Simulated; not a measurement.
System: a free Mc atom, configuration [Rn] 5f14 6d10 7s2 7p3 (high spin). Method: scalar-relativistic Kohn-Sham, r2SCAN, spin-polarised, spherical densities, finite nucleus; computed with the in-house radial solver.

```
Z 115
configuration [Rn] 5f14 6d10 7s2 7p3
relativity scalar-relativistic
functional r2scan,r2scan
spin polarised
nucleus finite rms 6.1036 fm
c 137.035999084
```

Launched within a batch that task.json describes:
```bash
python run_ks.py task.json out
```

Wanted: the number of electrons inside radius r (solid) and the radial density 4πr²ρ (dashed).

The count levels off at 115 electrons. Half of them lie within 0.321 bohr, 90 % within 1.36 bohr and 99 % within 3.49 bohr. The radial density has minima at 0.0115, 0.0531, 0.148 and 0.383 bohr, where the count stands at 1.8, 10.5, 30.2 and 62.6; these part the shells that the density resolves.

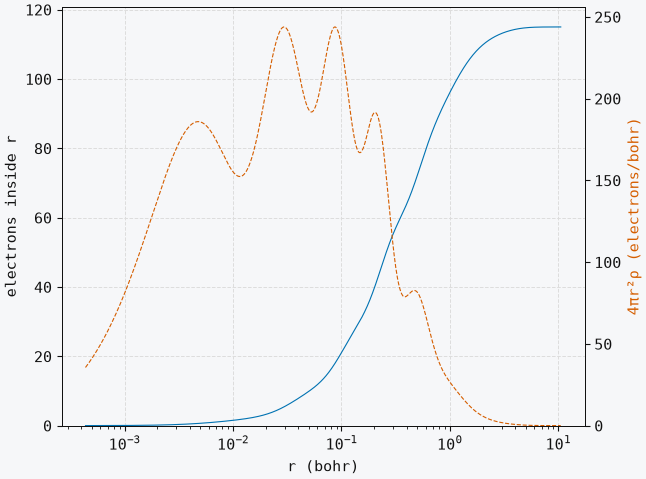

The run behind this took 0.45 s (wall time) on one thread (processor not recorded).
